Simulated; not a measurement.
Wannier-function calculation of CsI

System: CsI (4 atoms in the cell).
Method: DFT, PBE, plane waves, PAW.

The structure was built on a prototype by a generator. The geometry comes from this level: r2SCAN.

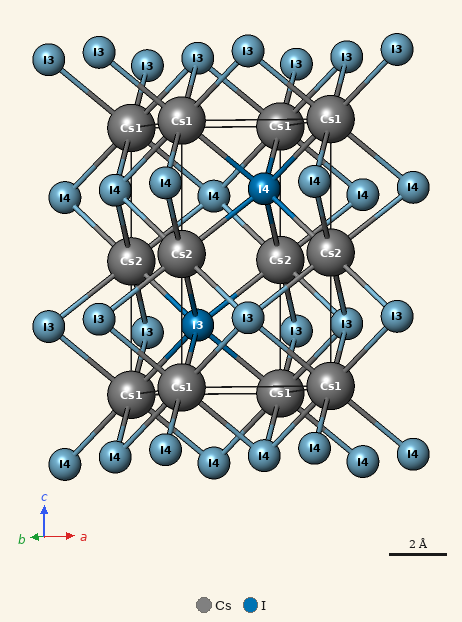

The input geometry (ball-and-stick view of the cell of the calculation, seen at an oblique angle; neighbours outside the cell are drawn fainter; atoms are numbered from 1 in the order of the input). Near neighbours in the crystal (not all of them lie inside the picture): Cs has 6 I at 3.90 Å; I has 6 Cs at 3.90 Å.

## Input
```yaml
crystal:
  lattice:
    - [5.3636334621, 0.0, 0.0]
    - [-2.681816731, 4.6450428348, 0.0]
    - [0.0, 0.0, 9.4547839732]
  atoms:
    - { symbol: Cs, position: [0.0, 0.0, 0.0] }
    - { symbol: Cs, position: [0.0, 0.0, 0.5] }
    - { symbol: I, position: [0.3333333333, 0.6666666667, 0.25] }
    - { symbol: I, position: [0.6666666667, 0.3333333333, 0.75] }
kpoints:
  mp_grid: { grid: [6, 6, 2] }
  band_path:
    path:
      - [[0.0, 0.0, 0.0], [0.5, -1.354434634711e-17, 0.0], [0.3333333333333, 0.3333333333333, 0.0], [0.0, 0.0, 0.0], [0.0, 0.0, 0.5], [0.5, -1.354434634711e-17, 0.5], [0.3333333333333, 0.3333333333333, 0.5], [0.0, 0.0, 0.5]]
      - [[0.5, -1.354434634711e-17, 0.5], [0.5, -1.354434634711e-17, 0.0]]
      - [[0.3333333333333, 0.3333333333333, 0.5], [0.3333333333333, 0.3333333333333, 0.0]]
    npoints: 10
hamiltonian:
  xc: pbe
scf:
  occupations: { method: fixed }
  n_extra_bands: 8
output:
  forces: false
  stress: false
  eigenvalues: true
  wannier:
    kmesh: [6, 6, 2]
    projections: [{ species: Cs, l: s, shell: 6 }, { species: I, l: p, shell: 5 }]
    minimise: true
    write_hr: true
    conv_tol: 1.0e-08
    max_iter: 1000
    disentanglement: { window: [11.79, -6.09] }
```

Hardware: 4 threads of Arm Neoverse V1, 24 GiB of memory available, shared host.

Launched with:
```bash
dft run input.yaml --threads 4 --pin off --max-ram 3686MiB --backend cpu --events-out ev --progress --plain --runs-dir out
```

## What the program printed
```
Error: invalid value for `output.wannier.disentanglement.window`: [11.79, -6.09] eV must be finite with min < max
```

## What the run reported

| quantity | value |
| --- | --- |
| outcome | refused by the program |
| space group (tolerance 0.01 Å) | P6₃/mmc (194) |

## Diagnosis

Some settings of this run were drawn to be unusual or wrong. The program refused the input: “invalid value for `output.wannier.disentanglement.window`: [11.79, -6.09] eV must be finite with min < max”

Time and hardware: the run behind this (4 atoms in its input) lasted 0.06 s of wall time on 4 threads of Arm Neoverse V1. The machine was shared, so the time is rough. The program was a development build.
